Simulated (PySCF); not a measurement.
# C₂H₈N₂OSi: core binding energies at several levels of theory, part 2 of 4

PySCF 2.14.0. Atoms count from 0. Earlier steps stand in the parts before.

## (5) Core holes by ΔSCF: PBE0, X2C

The job: settings as JSON, then the geometry in Å.

```
{"job": {"kind": "xps", "xc": "PBE0"}, "charge": 0, "multiplicity": 1}
C     -1.586862     0.836937     0.680990
N     -0.619168     0.528135    -0.351020
Si    -0.071812    -1.099273    -0.651513
C      1.130857    -1.601245     0.767385
N      1.580260    -0.561034     1.514677
O      1.459504    -2.759819     0.942474
H     -1.371299     0.242141     1.583127
H     -2.635958     0.626978     0.396247
H     -1.527693     1.896812     0.979296
H     -0.679431     1.144605    -1.154458
H      0.667770    -1.079073    -1.946872
H     -1.154283    -2.129792    -0.697618
H      2.250518    -0.724037     2.258061
H      1.295518     0.381877     1.279141
```

Level: delta-SCF UKS PBE0, pcX-2 on the ionised atom, pcseg-1 elsewhere, spin-free X2C.

The log of the run:

```text
ground state, core basis on atom 0 (C), 159 functions
  cycle   1  E = -555.35558635  |g| = 7.98e-01
  cycle   2  E = -554.81373457  |g| = 1.79e+00
  cycle   3  E = -555.48291055  |g| = 2.02e-01
  cycle   4  E = -555.48987391  |g| = 1.00e-01
  cycle   5  E = -555.49197822  |g| = 1.65e-02
  cycle   6  E = -555.49203861  |g| = 5.20e-03
  cycle   7  E = -555.49204523  |g| = 1.17e-03
  cycle   8  E = -555.49204381  |g| = 4.15e-04
  E(ground) = -555.49203091 Eh
hole in C 1s of atom 0
  cycle   1  E = -544.23637289  |g| = 1.51e+00
  cycle   2  E = -542.90157013  |g| = 2.08e+00
  cycle   3  E = -544.55713284  |g| = 7.04e-01
  cycle   4  E = -544.70756731  |g| = 4.35e-01
  cycle   5  E = -544.77322425  |g| = 1.44e-01
  cycle   6  E = -544.78132078  |g| = 4.57e-02
  cycle   7  E = -544.78218068  |g| = 1.04e-02
  cycle   8  E = -544.78223287  |g| = 3.79e-03
  cycle   9  E = -544.78224298  |g| = 1.28e-03
  cycle  10  E = -544.78224481  |g| = 4.89e-04
  E(ion) = -544.78216059 Eh   <S^2> = 0.7634   hole on atom = 1.000   binding energy = 291.430 eV
ground state, core basis on atom 1 (N), 159 functions
  cycle   1  E = -555.50566088  |g| = 7.29e-02
  cycle   2  E = -555.50562637  |g| = 2.23e-02
  cycle   3  E = -555.50558017  |g| = 2.69e-02
  cycle   4  E = -555.50572341  |g| = 3.16e-03
  cycle   5  E = -555.50572726  |g| = 8.00e-04
  cycle   6  E = -555.50572702  |g| = 1.26e-04
  E(ground) = -555.50554404 Eh
hole in N 1s of atom 1
  cycle   1  E = -539.94568569  |g| = 1.88e+00
  cycle   2  E = -539.41531277  |g| = 2.00e+00
  cycle   3  E = -540.57875206  |g| = 4.24e-01
  cycle   4  E = -540.56433349  |g| = 4.59e-01
  cycle   5  E = -540.64834553  |g| = 5.87e-02
  cycle   6  E = -540.64963374  |g| = 1.66e-02
  cycle   7  E = -540.64977472  |g| = 2.83e-03
  cycle   8  E = -540.64977873  |g| = 8.52e-04
  cycle   9  E = -540.64977981  |g| = 4.32e-04
  E(ion) = -540.64944591 Eh   <S^2> = 0.7608   hole on atom = 1.000   binding energy = 404.255 eV
ground state, core basis on atom 2 (Si), 170 functions
  cycle   1  E = -555.56239876  |g| = 2.09e-01
  cycle   2  E = -555.56239694  |g| = 3.76e-02
  cycle   3  E = -555.56225887  |g| = 4.25e-02
  cycle   4  E = -555.56259781  |g| = 1.03e-02
  cycle   5  E = -555.56261499  |g| = 3.09e-03
  cycle   6  E = -555.56261842  |g| = 2.64e-04
  E(ground) = -555.56236937 Eh
hole in Si 1s of atom 2
  cycle   1  E = -486.69851961  |g| = 4.39e+00
  cycle   2  E = -487.03336941  |g| = 1.95e+00
  cycle   3  E = -487.49292260  |g| = 7.83e-01
  cycle   4  E = -487.68334888  |g| = 4.85e-01
  cycle   5  E = -487.76215333  |g| = 1.72e-01
  cycle   6  E = -487.77426596  |g| = 4.89e-02
  cycle   7  E = -487.77525325  |g| = 1.08e-02
  cycle   8  E = -487.77530840  |g| = 3.25e-03
  cycle   9  E = -487.77531341  |g| = 6.70e-04
  cycle  10  E = -487.77531334  |g| = 3.52e-04
  E(ion) = -487.77505209 Eh   <S^2> = 0.7519   hole on atom = 1.000   binding energy = 1844.587 eV
hole in Si 2p of atom 2
  cycle   1  E = -551.30969283  |g| = 1.23e+00
  cycle   2  E = -551.29782184  |g| = 9.95e-01
  cycle   3  E = -551.58194349  |g| = 3.61e-01
  cycle   4  E = -551.62794354  |g| = 1.50e-01
  cycle   5  E = -551.63505247  |g| = 6.12e-02
  cycle   6  E = -551.63659891  |g| = 1.78e-02
  cycle   7  E = -551.63674333  |g| = 2.82e-03
  cycle   8  E = -551.63674684  |g| = 9.12e-04
  cycle   9  E = -551.63674764  |g| = 3.98e-04
  E(ion) = -551.63646442 Eh   <S^2> = 0.7526   hole on atom = 1.002   binding energy = 106.829 eV
  2p3/2 = 106.606 eV   2p1/2 = 107.222 eV
ground state, core basis on atom 3 (C), 159 functions
  cycle   1  E = -555.49846353  |g| = 6.34e-02
  cycle   2  E = -555.49832662  |g| = 3.96e-02
  cycle   3  E = -555.49844631  |g| = 3.31e-02
  cycle   4  E = -555.49863909  |g| = 9.31e-03
  cycle   5  E = -555.49865610  |g| = 1.21e-03
  cycle   6  E = -555.49865603  |g| = 1.83e-04
  E(ground) = -555.49843285 Eh
hole in C 1s of atom 3
  cycle   1  E = -544.19547081  |g| = 1.51e+00
  cycle   2  E = -542.14212638  |g| = 2.23e+00
  cycle   3  E = -544.39125445  |g| = 8.30e-01
  cycle   4  E = -544.66373422  |g| = 4.47e-01
  cycle   5  E = -544.69753773  |g| = 3.36e-01
  cycle   6  E = -544.74145644  |g| = 9.10e-02
  cycle   7  E = -544.74514009  |g| = 1.31e-02
  cycle   8  E = -544.74522536  |g| = 5.41e-03
  cycle   9  E = -544.74524888  |g| = 2.22e-03
  cycle  10  E = -544.74526397  |g| = 1.51e-03
  cycle  11  E = -544.74527408  |g| = 1.04e-03
  cycle  12  E = -544.74527975  |g| = 6.35e-04
  cycle  13  E = -544.74528318  |g| = 4.01e-04
  E(ion) = -544.74508673 Eh   <S^2> = 0.7738   hole on atom = 1.000   binding energy = 292.613 eV
ground state, core basis on atom 4 (N), 159 functions
  cycle   1  E = -555.50390189  |g| = 7.50e-02
  cycle   2  E = -555.50380261  |g| = 3.15e-02
  cycle   3  E = -555.50376705  |g| = 3.43e-02
  cycle   4  E = -555.50400335  |g| = 8.14e-03
  cycle   5  E = -555.50401673  |g| = 6.61e-04
  cycle   6  E = -555.50401694  |g| = 1.11e-04
  E(ground) = -555.50373228 Eh
hole in N 1s of atom 4
  cycle   1  E = -539.91905565  |g| = 1.87e+00
  cycle   2  E = -539.20947740  |g| = 2.12e+00
  cycle   3  E = -540.44491789  |g| = 6.55e-01
  cycle   4  E = -540.52235274  |g| = 4.88e-01
  cycle   5  E = -540.61089432  |g| = 6.19e-02
  cycle   6  E = -540.61194643  |g| = 3.64e-02
  cycle   7  E = -540.61251105  |g| = 3.92e-03
  cycle   8  E = -540.61251855  |g| = 1.55e-03
  cycle   9  E = -540.61252087  |g| = 5.36e-04
  cycle  10  E = -540.61252263  |g| = 2.24e-04
  E(ion) = -540.61227276 Eh   <S^2> = 0.7606   hole on atom = 1.000   binding energy = 405.217 eV
ground state, core basis on atom 5 (O), 159 functions
  cycle   1  E = -555.52043774  |g| = 9.33e-02
  cycle   2  E = -555.51975719  |g| = 6.88e-02
  cycle   3  E = -555.51986233  |g| = 6.53e-02
  cycle   4  E = -555.52065683  |g| = 4.69e-03
  cycle   5  E = -555.52066149  |g| = 7.33e-04
  cycle   6  E = -555.52066098  |g| = 8.81e-05
  E(ground) = -555.52043622 Eh
hole in O 1s of atom 5
  cycle   1  E = -534.98443036  |g| = 2.23e+00
  cycle   2  E = -534.63377696  |g| = 2.13e+00
  cycle   3  E = -535.72307019  |g| = 4.93e-01
  cycle   4  E = -535.75181121  |g| = 3.88e-01
  cycle   5  E = -535.81900333  |g| = 4.56e-02
  cycle   6  E = -535.81972587  |g| = 1.58e-02
  cycle   7  E = -535.81984958  |g| = 2.15e-03
  cycle   8  E = -535.81985146  |g| = 1.02e-03
  cycle   9  E = -535.81985276  |g| = 5.80e-04
  cycle  10  E = -535.81985311  |g| = 2.19e-04
  E(ion) = -535.81968573 Eh   <S^2> = 0.7596   hole on atom = 1.000   binding energy = 536.085 eV
```

It took 65 s on 1 thread of Arm Neoverse V2, shared host; peak memory 0.73 GiB.

Binding energies by hole, beside the orbital energy of the ground state; the difference holds orbital relaxation and, for a density functional, its self-interaction error:

| hole | stands for | environment | ΔSCF (eV; 2p as the shell's mean) | −ε (eV) | ⟨S²⟩ |
| --- | --- | --- | --- | --- | --- |
| C1s on C0 | C0 | methyl carbon bonded to N | 291.43 | 279.3 | 0.763 |
| N1s on N1 | N1 | nitrogen bonded to C, Si, H | 404.26 | 391.5 | 0.761 |
| Si1s on Si2 | Si2 | silicon bonded to C, N, 2 H | 1844.59 | 1806.8 | 0.752 |
| Si2p on Si2 | Si2 | silicon bonded to C, N, 2 H | 106.81 | 99.7 | 0.753 |
| C1s on C3 | C3 | carbonyl carbon | 292.61 | 280.6 | 0.774 |
| N1s on N4 | N4 | amide-type nitrogen | 405.22 | 392.2 | 0.761 |
| O1s on O5 | O5 | amide-type carbonyl oxygen | 536.08 | 522.0 | 0.760 |

With the spin-orbit splitting: Si2 2p3/2 106.61, 2p1/2 107.22 eV. The table gives each 2p level as the mean over the whole 2p shell (two parts 2p3/2, one part 2p1/2), which differs a little from the single hole in the log.

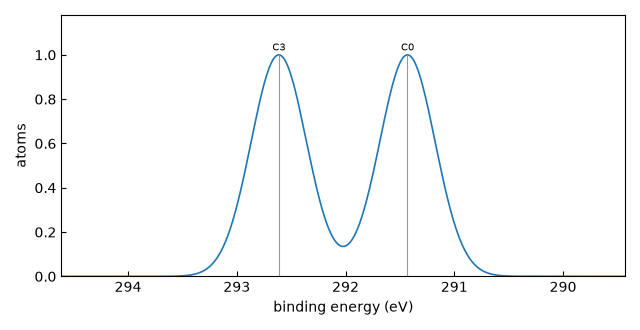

The C1s photoelectron lines, weighted by the number of atoms. Lines are broadened to a width of 0.60 eV (Gaussian).

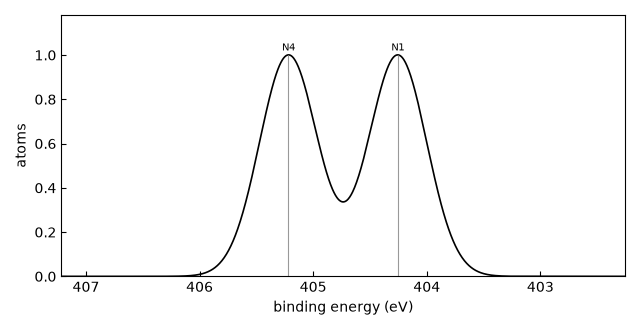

The N1s photoelectron lines, weighted by the number of atoms. Lines are broadened to a width of 0.60 eV (Gaussian).

## (6) Core holes by ΔSCF: PBE, X2C

Settings changed since step 5:

```diff
@@ -1,2 +1,2 @@
-{"job": {"kind": "xps", "xc": "PBE0"}, "charge": 0, "multiplicity": 1}
+{"job": {"kind": "xps", "xc": "PBE"}, "charge": 0, "multiplicity": 1}
 C     -1.586862     0.836937     0.680990
```

With the program's defaults for keys left out, this is: delta-SCF UKS PBE, pcX-2 on the ionised atom, pcseg-1 elsewhere, spin-free X2C.

The log of the run:

```text
ground state, core basis on atom 0 (C), 159 functions
  cycle   1  E = -555.28075598  |g| = 9.04e-01
  cycle   2  E = -553.38311274  |g| = 2.78e+00
  cycle   3  E = -555.38728308  |g| = 5.47e-01
  cycle   4  E = -555.44584006  |g| = 2.38e-01
  cycle   5  E = -555.45765933  |g| = 5.81e-02
  cycle   6  E = -555.45835726  |g| = 2.11e-02
  cycle   7  E = -555.45846462  |g| = 4.64e-03
  cycle   8  E = -555.45846759  |g| = 1.93e-03
  cycle   9  E = -555.45846824  |g| = 6.04e-04
  cycle  10  E = -555.45846941  |g| = 2.56e-04
  E(ground) = -555.45843802 Eh
hole in C 1s of atom 0
  cycle   1  E = -544.21691858  |g| = 1.52e+00
  cycle   2  E = -538.03061546  |g| = 3.37e+00
  cycle   3  E = -541.82452795  |g| = 1.82e+00
  cycle   4  E = -544.52475665  |g| = 7.14e-01
  cycle   5  E = -544.55364312  |g| = 6.69e-01
  cycle   6  E = -544.72607146  |g| = 2.91e-01
  cycle   7  E = -544.74811741  |g| = 1.98e-01
  cycle   8  E = -544.76401646  |g| = 4.60e-02
  cycle   9  E = -544.76494530  |g| = 9.57e-03
  cycle  10  E = -544.76498727  |g| = 4.06e-03
  cycle  11  E = -544.76499654  |g| = 9.28e-04
  cycle  12  E = -544.76499696  |g| = 2.43e-04
  E(ion) = -544.76485968 Eh   <S^2> = 0.7610   hole on atom = 1.000   binding energy = 290.987 eV
ground state, core basis on atom 1 (N), 159 functions
  cycle   1  E = -555.47160995  |g| = 9.08e-02
  cycle   2  E = -555.47139442  |g| = 3.79e-02
  cycle   3  E = -555.47092502  |g| = 6.07e-02
  cycle   4  E = -555.47166253  |g| = 1.21e-02
  cycle   5  E = -555.47169169  |g| = 1.98e-03
  cycle   6  E = -555.47169408  |g| = 3.47e-04
  E(ground) = -555.47144800 Eh
hole in N 1s of atom 1
  cycle   1  E = -539.92391293  |g| = 1.89e+00
  cycle   2  E = -532.83333148  |g| = 3.68e+00
  cycle   3  E = -537.20828840  |g| = 1.88e+00
  cycle   4  E = -540.45569365  |g| = 5.55e-01
  cycle   5  E = -540.50992674  |g| = 5.39e-01
  cycle   6  E = -540.60591076  |g| = 2.27e-01
  cycle   7  E = -540.61995450  |g| = 1.47e-01
  cycle   8  E = -540.62910937  |g| = 3.64e-02
  cycle   9  E = -540.62964799  |g| = 6.24e-03
  cycle  10  E = -540.62966654  |g| = 2.04e-03
  cycle  11  E = -540.62966786  |g| = 4.26e-04
  E(ion) = -540.62922463 Eh   <S^2> = 0.7588   hole on atom = 1.000   binding energy = 403.877 eV
ground state, core basis on atom 2 (Si), 170 functions
  cycle   1  E = -555.52902380  |g| = 2.68e-01
  cycle   2  E = -555.52886539  |g| = 5.59e-02
  cycle   3  E = -555.52779896  |g| = 8.69e-02
  cycle   4  E = -555.52905077  |g| = 3.70e-02
  cycle   5  E = -555.52929905  |g| = 9.51e-03
  cycle   6  E = -555.52932003  |g| = 1.25e-03
  cycle   7  E = -555.52931994  |g| = 2.24e-04
  E(ground) = -555.52897747 Eh
hole in Si 1s of atom 2
  cycle   1  E = -486.70159395  |g| = 4.42e+00
  cycle   2  E = -484.40650051  |g| = 3.09e+00
  cycle   3  E = -483.12071356  |g| = 2.58e+00
  cycle   4  E = -487.33900572  |g| = 9.39e-01
  cycle   5  E = -487.50152815  |g| = 7.80e-01
  cycle   6  E = -487.77534346  |g| = 1.63e-01
  cycle   7  E = -487.78569118  |g| = 7.83e-02
  cycle   8  E = -487.78674122  |g| = 6.78e-02
  cycle   9  E = -487.78878026  |g| = 1.21e-02
  cycle  10  E = -487.78883603  |g| = 4.23e-03
  cycle  11  E = -487.78884272  |g| = 7.15e-04
  cycle  12  E = -487.78884292  |g| = 2.20e-04
  E(ion) = -487.78848845 Eh   <S^2> = 0.7515   hole on atom = 1.000   binding energy = 1843.313 eV
hole in Si 2p of atom 2
  cycle   1  E = -551.28846418  |g| = 1.24e+00
  cycle   2  E = -550.53115008  |g| = 1.63e+00
  cycle   3  E = -551.35021518  |g| = 7.89e-01
  cycle   4  E = -551.57018638  |g| = 3.44e-01
  cycle   5  E = -551.59508437  |g| = 2.25e-01
  cycle   6  E = -551.61704280  |g| = 7.16e-02
  cycle   7  E = -551.61940536  |g| = 1.75e-02
  cycle   8  E = -551.61952971  |g| = 6.37e-03
  cycle   9  E = -551.61954723  |g| = 2.53e-03
  cycle  10  E = -551.61955034  |g| = 6.06e-04
  cycle  11  E = -551.61955062  |g| = 1.01e-04
  E(ion) = -551.61916637 Eh   <S^2> = 0.7516   hole on atom = 1.002   binding energy = 106.391 eV
  2p3/2 = 106.160 eV   2p1/2 = 106.783 eV
ground state, core basis on atom 3 (C), 159 functions
  cycle   1  E = -555.46380250  |g| = 7.89e-02
  cycle   2  E = -555.46311268  |g| = 6.71e-02
  cycle   3  E = -555.46324942  |g| = 6.56e-02
  cycle   4  E = -555.46392126  |g| = 2.76e-02
  cycle   5  E = -555.46409250  |g| = 4.39e-03
  cycle   6  E = -555.46409910  |g| = 6.54e-04
  cycle   7  E = -555.46409773  |g| = 1.81e-04
  E(ground) = -555.46376808 Eh
hole in C 1s of atom 3
  cycle   1  E = -544.18150499  |g| = 1.53e+00
  cycle   2  E = -541.45290054  |g| = 2.59e+00
  cycle   3  E = -544.26286986  |g| = 9.57e-01
  cycle   4  E = -544.50496255  |g| = 7.35e-01
  cycle   5  E = -544.54908424  |g| = 6.48e-01
  cycle   6  E = -544.72819633  |g| = 1.23e-01
  cycle   7  E = -544.73455968  |g| = 4.08e-02
  cycle   8  E = -544.73528261  |g| = 1.44e-02
  cycle   9  E = -544.73537313  |g| = 2.67e-03
  cycle  10  E = -544.73537459  |g| = 1.00e-03
  cycle  11  E = -544.73537459  |g| = 3.44e-04
  E(ion) = -544.73509448 Eh   <S^2> = 0.7645   hole on atom = 1.000   binding energy = 291.942 eV
ground state, core basis on atom 4 (N), 159 functions
  cycle   1  E = -555.47012222  |g| = 9.31e-02
  cycle   2  E = -555.46959524  |g| = 5.47e-02
  cycle   3  E = -555.46873278  |g| = 8.34e-02
  cycle   4  E = -555.47012249  |g| = 2.65e-02
  cycle   5  E = -555.47025684  |g| = 1.49e-03
  cycle   6  E = -555.47025896  |g| = 4.28e-04
  E(ground) = -555.46985872 Eh
hole in N 1s of atom 4
  cycle   1  E = -539.89690301  |g| = 1.88e+00
  cycle   2  E = -536.92210226  |g| = 3.02e+00
  cycle   3  E = -540.07198585  |g| = 1.08e+00
  cycle   4  E = -540.30201972  |g| = 8.53e-01
  cycle   5  E = -540.53372864  |g| = 3.55e-01
  cycle   6  E = -540.58423372  |g| = 1.40e-01
  cycle   7  E = -540.59229874  |g| = 2.00e-02
  cycle   8  E = -540.59247670  |g| = 7.95e-03
  cycle   9  E = -540.59250610  |g| = 2.18e-03
  cycle  10  E = -540.59250930  |g| = 5.85e-04
  cycle  11  E = -540.59250979  |g| = 1.23e-04
  E(ion) = -540.59215583 Eh   <S^2> = 0.7586   hole on atom = 1.000   binding energy = 404.843 eV
ground state, core basis on atom 5 (O), 159 functions
  cycle   1  E = -555.48635708  |g| = 1.16e-01
  cycle   2  E = -555.48328050  |g| = 1.31e-01
  cycle   3  E = -555.48348256  |g| = 1.27e-01
  cycle   4  E = -555.48667472  |g| = 5.38e-03
  cycle   5  E = -555.48668160  |g| = 2.01e-03
  cycle   6  E = -555.48668288  |g| = 6.04e-04
  cycle   7  E = -555.48668217  |g| = 2.04e-04
  E(ground) = -555.48635950 Eh
hole in O 1s of atom 5
  cycle   1  E = -534.95844456  |g| = 2.25e+00
  cycle   2  E = -532.91977570  |g| = 2.68e+00
  cycle   3  E = -535.05405413  |g| = 1.19e+00
  cycle   4  E = -535.73524033  |g| = 4.04e-01
  cycle   5  E = -535.78326420  |g| = 1.63e-01
  cycle   6  E = -535.79205335  |g| = 7.76e-02
  cycle   7  E = -535.79440480  |g| = 2.54e-02
  cycle   8  E = -535.79469151  |g| = 7.06e-03
  cycle   9  E = -535.79471205  |g| = 1.20e-03
  cycle  10  E = -535.79471322  |g| = 3.11e-04
  E(ion) = -535.79446335 Eh   <S^2> = 0.7577   hole on atom = 1.000   binding energy = 535.844 eV
```

It took 34 s on 1 thread of Arm Neoverse V2, shared host; peak memory 0.67 GiB.

The holes in one table. −ε is the ground-state orbital energy:

| hole | stands for | environment | ΔSCF (eV; 2p as the shell's mean) | −ε (eV) | ⟨S²⟩ |
| --- | --- | --- | --- | --- | --- |
| C1s on C0 | C0 | methyl carbon bonded to N | 290.99 | 270.0 | 0.761 |
| N1s on N1 | N1 | nitrogen bonded to C, Si, H | 403.88 | 380.7 | 0.759 |
| Si1s on Si2 | Si2 | silicon bonded to C, N, 2 H | 1843.31 | 1783.6 | 0.751 |
| Si2p on Si2 | Si2 | silicon bonded to C, N, 2 H | 106.37 | 94.1 | 0.752 |
| C1s on C3 | C3 | carbonyl carbon | 291.94 | 271.1 | 0.765 |
| N1s on N4 | N4 | amide-type nitrogen | 404.84 | 381.4 | 0.759 |
| O1s on O5 | O5 | amide-type carbonyl oxygen | 535.84 | 509.6 | 0.758 |

With the spin-orbit splitting: Si2 2p3/2 106.16, 2p1/2 106.78 eV. The table gives each 2p level as the mean over the whole 2p shell (two parts 2p3/2, one part 2p1/2), which differs a little from the single hole in the log.

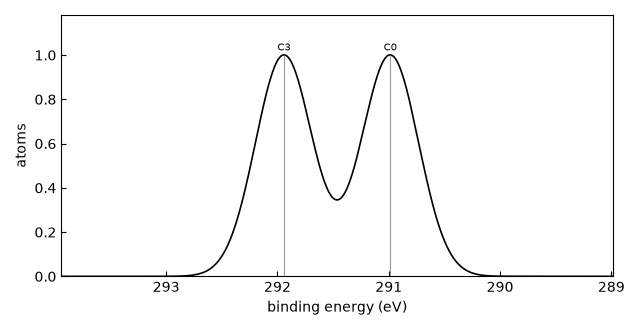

The C1s photoelectron lines, weighted by the number of atoms. Lines are broadened to a width of 0.60 eV (Gaussian).

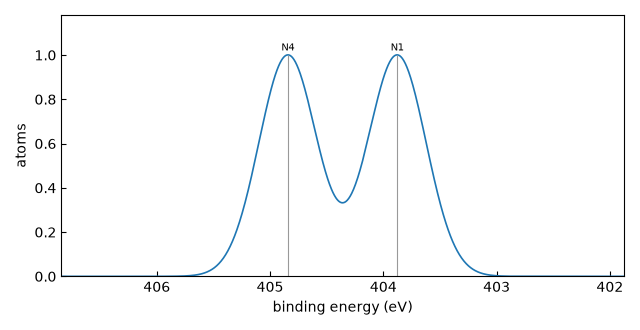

The N1s photoelectron lines, weighted by the number of atoms. Lines are broadened to a width of 0.60 eV (Gaussian).

(Continued in part 3 of 4.)
